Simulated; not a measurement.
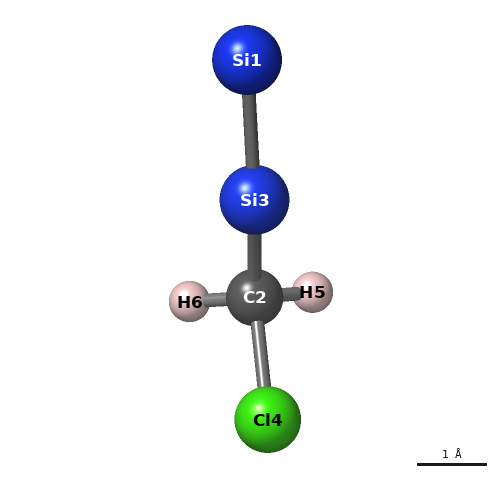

The view is orthographic, and the bar gives the scale. The species has charge −1 and is a spin singlet. Computed geometry: PBE-D4/def2-SVPD optimisation. No frequency run is at hand to confirm it as a minimum.

Give an XYZ file in the frame of the picture: x to the right, y up, z towards the viewer, origin at the mean of the atomic positions.

```xyz
6
CH2ClSi2
Si  -0.11   2.94   1.40
C    0.00  -0.52  -0.42
Si   0.00   0.90   0.86
Cl   0.20  -2.30   0.28
H    0.85  -0.44  -1.13
H   -0.94  -0.58  -0.98
```

Run time: the run behind this (6 atoms in its input) needed 22 s on 2 threads of Arm Neoverse V2. The host was shared, so the time is rough. The program was a development build.
